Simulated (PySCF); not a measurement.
# C4H12GeSi: runs on many settings

Aim: see how C4H12GeSi (`C=C[CH2][GeH2][CH2][SiH3]`) answers to the choice of functional, basis, grid and SCF options, and what happens with inputs that are wrong on purpose.

The runs use PySCF 2.14.0, with density-fitted response routines of our own; the level of theory stands in each step. All values are computed, except where a source is named. Atoms are numbered from 0 throughout.

## Step 1: Starting geometry

18 atoms, charge 0, multiplicity 1; geometry from: GFN2-xTB.

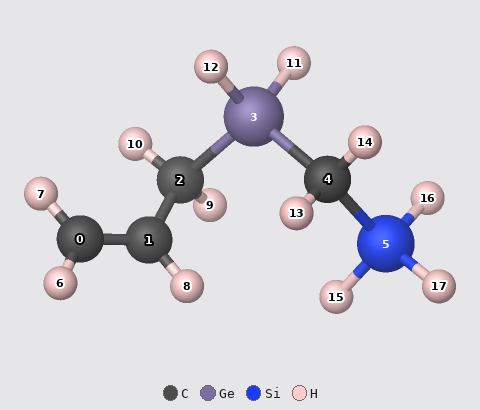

As it starts; carbon dark grey, germanium purple, silicon blue, hydrogen pink, atoms numbered.

## Step 2: Spin-spin couplings: PBE0/pcSseg-1

What the job is given:

```
{"job": {"kind": "j", "xc": "PBE0", "basis": "pcSseg-1"}, "charge": 0, "multiplicity": 1}
C      2.888421     0.727489    -0.353882
C      1.607040     0.649797    -0.667246
C      0.934126    -0.568205    -1.186655
Ge    -0.155335    -1.414219     0.250383
C     -1.299700    -0.094972     1.169423
Si    -2.522874     0.785699     0.015725
H      3.326148     1.627719     0.043422
H      3.554824    -0.108738    -0.491997
H      0.960992     1.506982    -0.518469
H      0.268502    -0.308600    -2.011740
H      1.667793    -1.286266    -1.553183
H     -0.990998    -2.530401    -0.336237
H      0.765998    -2.073881     1.253705
H     -0.652268     0.639575     1.648438
H     -1.845440    -0.598805     1.966228
H     -1.795434     1.532725    -1.016114
H     -3.394966    -0.200746    -0.625818
H     -3.325589     1.721164     0.809083
```

Level: PBE0/pcSseg-1 indirect spin-spin coupling, non-relativistic, gas phase.

Command:

```console
$ OMP_NUM_THREADS=1 python probes_run.py task.json out
```

This one command runs all jobs of the session in turn.

Log:

```text
coarse grid: 64216 points
cycle   1  E = -2525.1910602239  dE = -4.162e-01  |g| = 9.385e-01  |ddm| = 3.762e+00
cycle   2  E = -2525.1531224944  dE =  3.794e-02  |g| = 9.826e-01  |ddm| = 1.066e+00
cycle   3  E = -2525.2769679008  dE = -1.238e-01  |g| = 8.949e-02  |ddm| = 6.878e-01
cycle   4  E = -2525.2784551011  dE = -1.487e-03  |g| = 2.858e-02  |ddm| = 1.022e-01
cycle   5  E = -2525.2786711572  dE = -2.161e-04  |g| = 6.374e-03  |ddm| = 3.101e-02
cycle   6  E = -2525.2786810003  dE = -9.843e-06  |g| = 1.352e-03  |ddm| = 7.297e-03
final grid: 134264 points
cycle   7  E = -2525.2786554272  dE =  1.352e-07  |g| = 1.682e-03  |ddm| = 3.796e-03
cycle   8  E = -2525.2786544639  dE =  9.633e-07  |g| = 2.593e-03  |ddm| = 3.567e-03
cycle   9  E = -2525.2786561478  dE = -1.684e-06  |g| = 2.663e-04  |ddm| = 2.145e-03
cycle  10  E = -2525.2786561667  dE = -1.895e-08  |g| = 5.855e-05  |ddm| = 2.771e-04
cycle  11  E = -2525.2786561673  dE = -5.430e-10  |g| = 3.336e-06  |ddm| = 4.043e-05
converged SCF energy = -2525.2786561673

Indirect spin-spin couplings (Hz)
  i      j    bonds     total        FC       PSO       DSO        SD
  0 C    1 C    1     96.768   105.931    -9.337     0.174         -
  0 C    2 C    2     -2.060    -1.717    -0.337    -0.006         -
  0 C    4 C    4     -0.181    -0.174     0.020    -0.026         -
  0 C    6 H    1    162.266   160.920     0.729     0.618         -
  0 C    7 H    1    159.162   157.785     0.708     0.668         -
  0 C    8 H    2     -4.249    -2.592    -1.209    -0.448         -
  0 C    9 H    3      9.303     9.411     0.268    -0.376         -
  0 C   10 H    3      5.767     6.058    -0.380     0.090         -
  0 C   11 H    4      1.239     1.564     0.199    -0.524         -
  0 C   12 H    4     -0.162    -0.194    -0.026     0.057         -
  1 C    2 C    1     54.364    55.741    -1.666     0.289         -
  1 C    4 C    3      0.575     0.569    -0.030     0.036         -
  1 C    6 H    2     -4.964    -3.205    -1.293    -0.467         -
  1 C    7 H    2     -5.324    -3.477    -1.419    -0.428         -
  1 C    8 H    1    155.437   154.028     0.385     1.024         -
  1 C    9 H    2     -8.611    -8.601    -0.064     0.054         -
  1 C   10 H    2     -5.257    -5.017    -0.249     0.009         -
  1 C   11 H    3      2.814     3.320     0.206    -0.713         -
  1 C   12 H    3      0.034     0.103     0.035    -0.104         -
  1 C   13 H    4      0.175    -0.012    -0.166     0.353         -
  1 C   15 H    5      0.385     0.267    -0.172     0.291         -
  2 C    4 C    2      1.940     1.985     0.014    -0.059         -
  2 C    5 Si   3     -0.251    -0.284     0.029    -0.004     0.009
  2 C    6 H    3     10.693    10.761     0.316    -0.383         -
  2 C    7 H    3      6.974     7.002    -0.167     0.138         -
  2 C    8 H    2      3.458     3.471    -0.017     0.004         -
  2 C    9 H    1    146.524   143.895     1.387     1.242         -
  2 C   10 H    1    145.962   143.470     1.257     1.235         -
  2 C   11 H    2      4.537     5.013     0.034    -0.510         -
  2 C   12 H    2      3.891     4.356     0.045    -0.510         -
  2 C   13 H    3     -0.210    -0.156     0.008    -0.063         -
  2 C   14 H    3      3.739     4.119     0.215    -0.595         -
  2 C   15 H    4      0.277     0.107    -0.121     0.291         -
  2 C   17 H    4     -0.260    -0.121     0.101    -0.241         -
  4 C    5 Si   1    -53.921   -54.332     1.890    -0.122    -1.357
  4 C    8 H    4      0.206     0.020    -0.149     0.335         -
  4 C    9 H    3     -0.283    -0.213     0.045    -0.115         -
  4 C   10 H    3      3.629     3.990     0.226    -0.586         -
  4 C   11 H    2      5.352     5.828     0.084    -0.559         -
  4 C   12 H    2      3.347     3.799     0.077    -0.529         -
  4 C   13 H    1    139.466   136.486     1.732     1.248         -
  4 C   14 H    1    141.228   138.273     1.737     1.218         -
  4 C   15 H    2      2.897     2.929     0.007    -0.039         -
  4 C   16 H    2      2.908     2.946     0.010    -0.048         -
  4 C   17 H    2      1.719     1.768     0.010    -0.059         -
  5 Si  10 H    4      0.235     0.134    -0.136     0.220     0.017
  5 Si  11 H    3     -0.894    -0.971    -0.007     0.048     0.036
  5 Si  12 H    3     -8.664    -8.964    -0.167     0.493    -0.026
  5 Si  13 H    2      7.039     6.960     0.207     0.023    -0.152
  5 Si  14 H    2      7.173     7.075     0.211     0.037    -0.151
  5 Si  15 H    1   -188.502  -188.520     0.585    -0.256    -0.311
  5 Si  16 H    1   -194.647  -194.695     0.621    -0.238    -0.333
  5 Si  17 H    1   -194.778  -194.887     0.644    -0.204    -0.332
  6 H    7 H    2     -2.590    -2.615     3.436    -3.412         -
  6 H    8 H    3      8.681     8.931     0.159    -0.409         -
  6 H    9 H    4     -1.864    -1.726     1.366    -1.504         -
  6 H   10 H    4     -0.757    -0.579     1.305    -1.483         -
  6 H   11 H    5     -1.402    -0.406     0.851    -1.847         -
  6 H   13 H    6      0.187     0.009    -0.178     0.357         -
  6 H   14 H    6     -0.189     0.027     0.549    -0.765         -
  6 H   16 H    7     -0.308    -0.002     0.452    -0.758         -
  7 H    8 H    3     13.993    14.725     2.336    -3.069         -
  7 H    9 H    4     -2.435    -2.362     1.119    -1.192         -
  7 H   11 H    5     -1.596    -0.634     0.523    -1.484         -
  7 H   12 H    5      0.487     0.082    -0.297     0.702         -
  7 H   14 H    6     -0.348     0.051     0.615    -1.014         -
  7 H   16 H    7     -0.329     0.008     0.463    -0.800         -
  7 H   17 H    7     -0.259     0.028     0.478    -0.765         -
  8 H    9 H    3      4.654     4.136     0.120     0.398         -
  8 H   10 H    3      9.414     9.533     2.318    -2.437         -
  8 H   11 H    4     -1.429     0.204     0.879    -2.512         -
  8 H   12 H    4     -0.939    -0.135     0.662    -1.466         -
  8 H   13 H    5      0.807     0.029    -1.410     2.188         -
  8 H   15 H    6      0.916     0.018    -1.487     2.385         -
  8 H   16 H    6     -0.323     0.017     0.130    -0.469         -
  9 H   10 H    2    -12.432   -13.342     2.262    -1.352         -
  9 H   11 H    3      0.622     0.873     0.025    -0.277         -
  9 H   12 H    3      3.995     6.318     1.482    -3.804         -
  9 H   13 H    4     -0.267     0.011     0.456    -0.734         -
  9 H   14 H    4     -1.194    -0.380     0.943    -1.756         -
  9 H   15 H    5      1.008     0.127    -1.192     2.073         -
  9 H   16 H    5      0.185     0.019    -0.390     0.555         -
  9 H   17 H    5     -0.458     0.026     0.307    -0.791         -
 10 H   11 H    3     -0.955    -0.369     0.267    -0.853         -
 10 H   12 H    3      0.995     1.230     0.024    -0.259         -
 10 H   13 H    4     -1.006    -0.335     0.895    -1.565         -
 10 H   14 H    4     -0.902     0.259     1.111    -2.272         -
 10 H   16 H    5     -0.384    -0.012     0.515    -0.887         -
 10 H   17 H    5     -0.677    -0.115     0.724    -1.287         -
 11 H   12 H    2      2.908     5.722     0.940    -3.755         -
 11 H   13 H    3      5.361     7.805     1.499    -3.943         -
 11 H   14 H    3     -0.270     0.202     0.223    -0.696         -
 11 H   15 H    4     -0.552    -0.018     0.273    -0.807         -
 11 H   16 H    4      0.813     0.002    -0.511     1.322         -
 11 H   17 H    4     -1.025    -0.318     0.549    -1.257         -
 12 H   13 H    3      0.725     1.115     0.119    -0.509         -
 12 H   14 H    3      0.398     0.756     0.147    -0.505         -
 12 H   15 H    4     -1.832    -0.299     0.736    -2.269         -
 12 H   16 H    4     -1.695    -0.163     0.683    -2.216         -
 12 H   17 H    4      2.217     3.199     0.659    -1.640         -
 13 H   14 H    2    -13.524   -14.745     2.362    -1.140         -
 13 H   15 H    3      0.850     0.740     0.093     0.017         -
 13 H   16 H    3      7.987     8.793     1.329    -2.135         -
 13 H   17 H    3      1.265     1.177     0.130    -0.041         -
 14 H   15 H    3      8.040     8.849     1.325    -2.134         -
 14 H   16 H    3      0.610     0.543     0.210    -0.143         -
 14 H   17 H    3      1.554     1.455     0.137    -0.039         -
 15 H   16 H    2     -1.296    -0.297     0.789    -1.788         -
 15 H   17 H    2     -1.098    -0.024     0.818    -1.892         -
 16 H   17 H    2     -0.688     0.440     0.891    -2.019         -
```

Wall time 53 s (1 thread of Arm Neoverse V1, shared host); peak memory 0.95 GiB.

This basis has no tight s functions, so the Fermi-contact terms are rough.

Beyond four bonds or across contacts, the largest of 1 Hz or more: H7–H11 -1.6 Hz, H6–H11 -1.4 Hz, H9–H15 1.0 Hz.

A choice of the couplings up to four bonds, sorted by the number of bonds, with means over like pairs; isotopes 13C, 1H, 29Si:

| pair | bonds | J (Hz) | Fermi contact (Hz) | dihedral (°) |
| --- | --- | --- | --- | --- |
| Si5–H15 | 1 | -192.6 | -192.7 | – |
| C0–H6 | 1 | 162.3 | 160.9 | – |
| C0–H7 | 1 | 159.2 | 157.8 | – |
| C1–H8 | 1 | 155.4 | 154.0 | – |
| C2–H9 | 1 | 146.2 | 143.7 | – |
| C4–H13 | 1 | 140.3 | 137.4 | – |
| C0–C1 | 1 | 96.8 | 105.9 | – |
| C1–C2 | 1 | 54.4 | 55.7 | – |
| C4–Si5 | 1 | -53.9 | -54.3 | – |
| H13–H14 | 2 | -13.5 | -14.7 | – |
| H9–H10 | 2 | -12.4 | -13.3 | – |
| Si5–H13 | 2 | 7.1 | 7.0 | – |
| C1–H9 | 2 | -6.9 | -6.8 | – |
| C1–H7 | 2 | -5.3 | -3.5 | – |
| C1–H6 | 2 | -5.0 | -3.2 | – |
| C4–H11 | 2 | 4.3 | 4.8 | – |
| C0–H8 | 2 | -4.2 | -2.6 | – |
| C2–H11 | 2 | 4.2 | 4.7 | – |
| H7–H8 | 3 | 14.0 | 14.7 | -180 |
| C2–H6 | 3 | 10.7 | 10.8 | -178 |
| H6–H8 | 3 | 8.7 | 8.9 | -1 |
| C0–H9 | 3 | 7.5 | 7.7 | – |
| H8–H9 | 3 | 7.0 | 6.8 | – |
| C2–H7 | 3 | 7.0 | 7.0 | 2 |
| Si5–H11 | 3 | -4.8 | -5.0 | – |
| H13–H15 | 3 | 3.4 | 3.6 | – |
| H11–H13 | 3 | 2.9 | 4.3 | – |
| H6–H9 | 4 | -1.3 | -1.2 | – |
| H7–H9 | 4 | -1.2 | -1.2 | – |
| H8–H11 | 4 | -1.2 | 0.0 | – |
| H9–H14 | 4 | -1.1 | -0.4 | – |

Means hide unlike values in this fixed geometry: H8–H9 from 4.7 to 9.4 Hz; Si5–H11 from -8.7 to -0.9 Hz; H13–H15 from 0.6 to 8.0 Hz. They hold only if the pairs exchange fast.

The spin-dipole term was solved for some atoms only; pairs without it lack that part.

The response was solved for the nuclei of C, H, Si alone, so couplings that need other nuclei can be missing.

Quadrupole couplings from the field gradients of the same density:

| atom | isotope | eQq/h (MHz) | η |
| --- | --- | --- | --- |
| Ge3 | 73Ge | 13.6 | 0.85 |

## Step 3: Shielding tensors: HSE06/pcSseg-1 in acetone

The job, as its differences from that of step 2:

```diff
@@ -1,2 +1,2 @@
-{"job": {"kind": "j", "xc": "PBE0", "basis": "pcSseg-1"}, "charge": 0, "multiplicity": 1}
+{"job": {"kind": "nmr", "xc": "HSE06", "basis": "pcSseg-1", "solvent": "acetone", "pop": false}, "charge": 0, "multiplicity": 1}
 C      2.888421     0.727489    -0.353882
```

Level: GIAO HSE06/pcSseg-1 NMR shielding, non-relativistic, IEF-PCM acetone.

Log:

```text
coarse grid: 64216 points
cycle   1  E = -2525.2047374008  dE = -4.306e-01  |g| = 9.806e-01  |ddm| = 3.771e+00
cycle   2  E = -2525.1470245985  dE =  5.771e-02  |g| = 1.069e+00  |ddm| = 1.179e+00
cycle   3  E = -2525.3008246872  dE = -1.538e-01  |g| = 1.033e-01  |ddm| = 7.764e-01
cycle   4  E = -2525.3029131030  dE = -2.088e-03  |g| = 3.744e-02  |ddm| = 1.175e-01
cycle   5  E = -2525.3032637088  dE = -3.506e-04  |g| = 7.152e-03  |ddm| = 3.748e-02
cycle   6  E = -2525.3032765086  dE = -1.280e-05  |g| = 1.344e-03  |ddm| = 8.769e-03
cycle   7  E = -2525.3032769509  dE = -4.423e-07  |g| = 4.542e-04  |ddm| = 1.571e-03
final grid: 134264 points
cycle   8  E = -2525.3032104042  dE = -7.226e-08  |g| = 8.397e-04  |ddm| = 3.572e-03
cycle   9  E = -2525.3032103397  dE =  6.451e-08  |g| = 1.082e-03  |ddm| = 1.559e-03
cycle  10  E = -2525.3032105818  dE = -2.420e-07  |g| = 4.642e-05  |ddm| = 8.635e-04
cycle  11  E = -2525.3032105821  dE = -3.156e-10  |g| = 1.723e-05  |ddm| = 4.374e-05
converged SCF energy = -2525.3032105821

GIAO shielding tensors (ppm)
atom      isotropic    diamagn.    paramagn.     s11        s22        s33       span
  0 C       68.225     253.545    -185.320    -42.886     90.011    157.548    200.434
  1 C       40.108     257.265    -217.157    -86.650     42.761    164.213    250.863
  2 C      163.604     251.338     -87.734    145.009    159.355    186.448     41.440
  3 Ge    1448.765    2756.405   -1307.640   1361.236   1436.376   1548.684    187.448
  4 C      200.493     255.629     -55.136    195.150    198.605    207.723     12.573
  5 Si     419.381     879.510    -460.129    392.151    400.694    465.298     73.146
  6 H       26.491      29.974      -3.484     23.217     25.244     31.010      7.793
  7 H       26.323      30.909      -4.587     22.713     25.256     30.998      8.285
  8 H       25.252      33.928      -8.676     22.357     23.554     29.846      7.489
  9 H       29.521      31.667      -2.147     25.711     27.611     35.239      9.528
 10 H       29.593      31.740      -2.147     25.228     27.649     35.902     10.673
 11 H       27.580      30.742      -3.162     21.356     22.345     39.040     17.684
 12 H       27.733      30.753      -3.020     21.084     22.769     39.345     18.261
 13 H       31.385      33.172      -1.788     25.797     29.166     39.191     13.394
 14 H       31.625      30.088       1.537     25.232     28.471     41.172     15.940
 15 H       27.682      30.070      -2.388     23.562     27.419     32.066      8.504
 16 H       27.838      29.224      -1.385     24.139     26.148     33.227      9.087
 17 H       27.554      28.506      -0.952     23.806     24.925     33.932     10.126
```

It took 39 s on 1 thread of Arm Neoverse V1, shared host; peak memory 1.2 GiB.

The references, computed at this level on geometries of the same kind, shield at (ppm): 1H TMS 31.69, 13C TMS 187.1, 29Si TMS 346.2. Their shielding less the atom's gives the shift. The references are single molecules in the same continuum. Atoms listed in one row are averaged.

| atoms | environment | σ (ppm) | δ (ppm) |
| --- | --- | --- | --- |
| C1 | alkene CH | 40.1 | 147.0 |
| C0 | terminal =CH2 carbon | 68.2 | 118.9 |
| C2 | allylic sp3 CH2 bonded to Ge | 163.6 | 23.5 |
| C4 | sp3 CH2 bonded to Ge and Si | 200.5 | -13.4 |
| H8 | hydrogen on an alkene CH | 25.25 | 6.44 |
| H7 | hydrogen on a terminal =CH2 carbon | 26.32 | 5.37 |
| H6 | hydrogen on a terminal =CH2 carbon | 26.49 | 5.20 |
| H11, H12 | hydrogen on a germanium bonded to 2 C | 27.66 | 4.04 |
| H15, H16, H17 | hydrogen on a silicon bonded to C | 27.69 | 4.00 |
| H9, H10 | hydrogen on an allylic sp3 CH2 bonded to Ge | 29.56 | 2.14 |
| H13, H14 | hydrogen on an sp3 CH2 bonded to Ge and Si | 31.50 | 0.19 |
| Ge3 | germanium bonded to 2 C, 2 H | 1449 | – |
| Si5 | silicon bonded to C, 3 H | 419.4 | -73.2 |

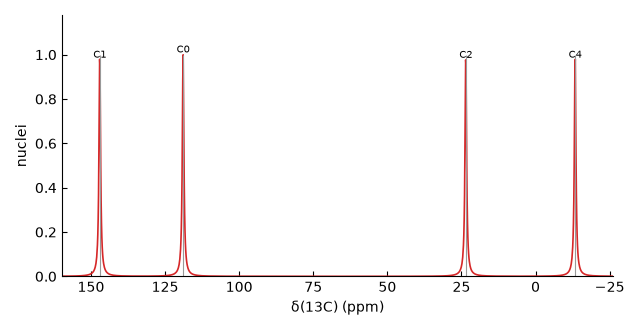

13C lines at the computed shifts, without couplings. Lines are broadened to a width of 0.64 ppm (Lorentzian).

(Part 1 of 2 ends here.)
